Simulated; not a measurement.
# Calculations on C$_{2}$H$_{8}$GeO

**1. Relaxation**

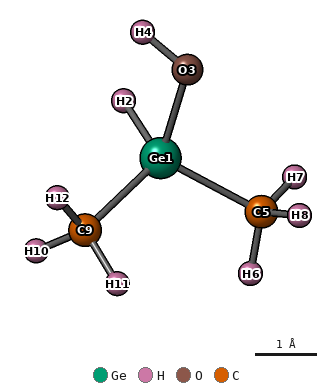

This is the input geometry for a relaxation of C$_{2}$H$_{8}$GeO. The picture is a ball-and-stick view, seen at a tilt.

The run was meant to prepare an end point of a later path (reaction) calculation, from a guessed geometry; whether the relaxed structure still is that end point isn't judged here.

Method: RKS PBE/def2-SVP.

Input file:
```yaml
crystal:
  periodic: [false, false, false]
  atoms:
    - { symbol: Ge, position_ang: [-0.022837, -0.055986, 0.134557] }
    - { symbol: H, position_ang: [0.331169, -0.11238, 1.6255] }
    - { symbol: O, position_ang: [1.726294, 0.066479, -0.150452] }
    - { symbol: H, position_ang: [2.214265, -0.585309, 0.376426] }
    - { symbol: C, position_ang: [-0.813882, 1.596821, -0.539367] }
    - { symbol: H, position_ang: [-1.915955, 1.521122, -0.597475] }
    - { symbol: H, position_ang: [-0.541347, 2.454633, 0.101308] }
    - { symbol: H, position_ang: [-0.416348, 1.779744, -1.557191] }
    - { symbol: C, position_ang: [-0.867346, -1.665862, -0.626758] }
    - { symbol: H, position_ang: [-1.555013, -2.139335, 0.100732] }
    - { symbol: H, position_ang: [-1.439825, -1.408053, -1.537628] }
    - { symbol: H, position_ang: [-0.087876, -2.403875, -0.897152] }
basis:
  gaussian: { orbitals: def2-SVP }
hamiltonian:
  xc: pbe
relax:
  f_tol: 0.03
  max_steps: 50
```

Command:
```bash
dft run input.yaml --threads 4 --pin off --max-ram 5120MiB --backend cpu --events-out ev --progress --plain --runs-dir out
```

What does the optimiser find from here?

Answer. After 11 accepted moves (14 points after the start) the energy has fallen by 41.8 kJ/mol. The largest force component goes from 1.5 to 0.017 eV/Å. The line search rejected the trial steps at points 3, 8, 11 of the run, counted from 0. The largest move after the best rigid fit is that of H11, 0.75 Å. Largest moves by element: H 0.75 Å, O 0.20 Å, C 0.09 Å, Ge 0.07 Å. Some distances before and after: Ge1–O3 1.776 → 1.813 Å, Ge1–H2 1.533 → 1.565 Å, O3–H4 0.970 → 0.974 Å. Among the angles between lasting bonds that change: H2–Ge1–O3 86.1° → 109.2°, H2–Ge1–C9 116.4° → 109.9°, H2–Ge1–C5 117.4° → 111.6°. Among other motions, groups turn about Ge1–C9 by about 35°, Ge1–C5 by about 20°. Cost: 15 s on 4 threads of Intel(R) Xeon(R) Platinum 8488C (Sapphire Rapids) (shared host), peak memory 0.18 GiB.

History of the run:

```json
{"step": "0", "E − E(0), kJ/mol": "0.00", "largest force component, eV/Å": "1.4765", "note": ""}
{"step": "1", "E − E(0), kJ/mol": "-31.69", "largest force component, eV/Å": "0.4808", "note": ""}
{"step": "2", "E − E(0), kJ/mol": "-37.72", "largest force component, eV/Å": "0.2516", "note": ""}
{"step": "3", "E − E(0), kJ/mol": "-37.44", "largest force component, eV/Å": "0.4261", "note": "rejected"}
{"step": "4", "E − E(0), kJ/mol": "-39.15", "largest force component, eV/Å": "0.0965", "note": ""}
{"step": "5", "E − E(0), kJ/mol": "-39.81", "largest force component, eV/Å": "0.1637", "note": ""}
{"step": "6", "E − E(0), kJ/mol": "-40.44", "largest force component, eV/Å": "0.2114", "note": ""}
{"step": "7", "E − E(0), kJ/mol": "-40.66", "largest force component, eV/Å": "0.2472", "note": ""}
{"step": "8", "E − E(0), kJ/mol": "-37.62", "largest force component, eV/Å": "0.6588", "note": "rejected"}
{"step": "9", "E − E(0), kJ/mol": "-41.42", "largest force component, eV/Å": "0.0366", "note": ""}
{"step": "10", "E − E(0), kJ/mol": "-41.64", "largest force component, eV/Å": "0.0539", "note": ""}
{"step": "11", "E − E(0), kJ/mol": "-41.61", "largest force component, eV/Å": "0.1533", "note": "rejected"}
{"step": "12", "E − E(0), kJ/mol": "-41.70", "largest force component, eV/Å": "0.0310", "note": ""}
{"step": "13", "E − E(0), kJ/mol": "-41.74", "largest force component, eV/Å": "0.0382", "note": ""}
{"step": "14", "E − E(0), kJ/mol": "-41.75", "largest force component, eV/Å": "0.0170", "note": ""}
```

The structure at the end:

```xyz
12

Ge    0.0200   -0.0522    0.1872
H    -0.0300   -0.1621    1.7472
O     1.7442    0.1324   -0.3436
H     2.2903   -0.6007   -0.0065
C    -0.8347    1.5875   -0.4477
H    -1.9145    1.5879   -0.1985
H    -0.3615    2.4731    0.0194
H    -0.7228    1.6660   -1.5471
C    -0.7747   -1.6598   -0.6243
H    -1.8329   -1.7634   -0.3081
H    -0.7406   -1.5852   -1.7297
H    -0.2313   -2.5756   -0.3159
```

The end point in the same view:

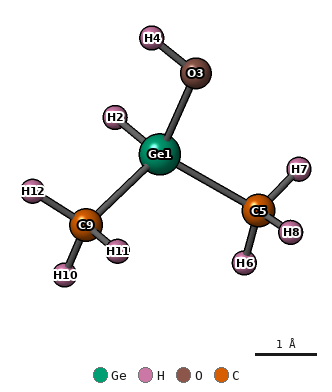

**2. Relaxation**

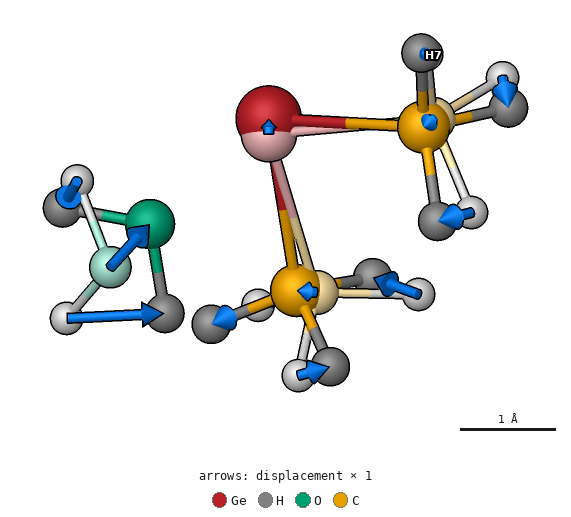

This is a relaxation of C₂H₈GeO. The starting structure is drawn faded, the final one solid; blue arrows show the displacements, at their true length. The two geometries are superimposed by the best rigid fit.

Style: ball-and-stick. Shown from a free direction.

The run was meant to prepare an end point of a later path (reaction) calculation, from a guessed geometry; whether the relaxed structure still is that end point isn't judged here.

Theory: RKS PBE/def2-SVP.

The input:
```yaml
crystal:
  periodic: [false, false, false]
  atoms:
    - { symbol: Ge, position_ang: [-0.804145, 0.01447, 0.617298] }
    - { symbol: H, position_ang: [1.769743, 0.122059, 1.579042] }
    - { symbol: O, position_ang: [2.150906, -0.136725, 0.699335] }
    - { symbol: H, position_ang: [2.157046, -1.112537, 0.770519] }
    - { symbol: C, position_ang: [-1.054135, 1.519565, -0.6886] }
    - { symbol: H, position_ang: [-2.155284, 1.588239, -0.860116] }
    - { symbol: H, position_ang: [-0.713456, 2.497372, -0.294222] }
    - { symbol: H, position_ang: [-0.581106, 1.324012, -1.673508] }
    - { symbol: C, position_ang: [-1.029274, -1.478251, -0.723997] }
    - { symbol: H, position_ang: [-1.302915, -2.441563, -0.24693] }
    - { symbol: H, position_ang: [-1.774683, -1.227579, -1.507915] }
    - { symbol: H, position_ang: [-0.051396, -1.621061, -1.238407] }
basis:
  gaussian: { orbitals: def2-SVP }
hamiltonian:
  xc: pbe
relax:
  f_tol: 0.03
  max_steps: 50
```

Run as
```bash
dft run input.yaml --threads 4 --pin off --max-ram 5120MiB --backend cpu --events-out ev --progress --plain --runs-dir out
```

What happened in the run?

Over 20 accepted moves (23 points after the start) the energy falls by 6.22 kcal/mol. Largest force component: 0.59 eV/Å at the start, 0.025 eV/Å at the end. The line search rejected the trial steps at points 4, 10, 14 of the run, counted from 0. The forces were under the threshold at step 15 (counted from 0), but the run went on from there. The largest move after the best rigid fit is that of H4, 1.04 Å. By element the largest moves are H 1.04 Å, O 0.77 Å, C 0.23 Å, Ge 0.17 Å. Among the contacts that change: Ge1–O3 2.960 → 2.292 Å, Ge1–C9 2.019 → 2.043 Å, Ge1–C5 2.008 → 2.024 Å, H2–O3 0.993 → 0.978 Å. Among the angles between lasting bonds that change: Ge1–C9–H12 107.7° → 114.3°, Ge1–C9–H11 112.1° → 107.4°, H2–O3–H4 101.4° → 104.5°. Among other motions, groups turn about Ge1–C9 by about 40°. The run took 23 s on 4 threads of Intel(R) Xeon(R) Platinum 8488C (Sapphire Rapids) (shared host), peak memory 0.18 GiB.

Limits of the set-up: the start holds two separate molecules, 2.7 Å apart at their closest, whose relative position is a soft coordinate and is computed without a dispersion correction.

**3. Path**

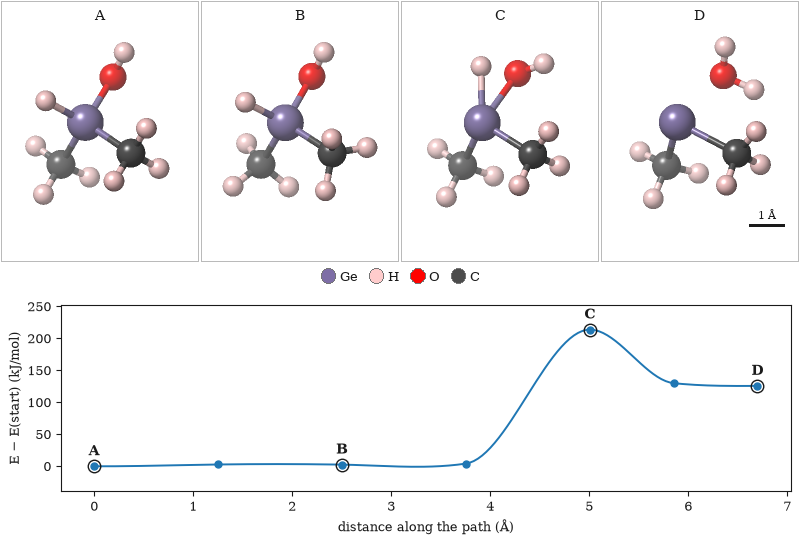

A nudged-elastic-band calculation for C$_{2}$H$_{8}$GeO. Images are numbered from 0 (start) to 6 (end). Frames A to D are images 0, 2, 4, 6. Style: ball-and-stick. Shown from a free direction.

Computed with RKS PBE/def2-SVP. Run with 5 movable images; climbing image; force threshold 0.05 eV/Å; iteration limit 60; starting path through a guess of the saddle point.

Question: Read off the barrier and say what moves.

Answer: The highest point, image 4, lies 213.8 kJ/mol above the start and 88.1 kJ/mol above the end; the end is at +125.7 kJ/mol relative to the start. A hydrogen atom shifts from one atom to another. Breaking: Ge–H (1.56 → 2.69 Å). Forming: H–O (2.76 → 0.98 Å). The band converged in 15 iterations. The largest component of the band force went from 4 to 0.035 eV/Å. The climbing image converged on the top of the path. Its vibrational analysis gives one imaginary mode (1136i cm⁻¹), as a transition state must have.
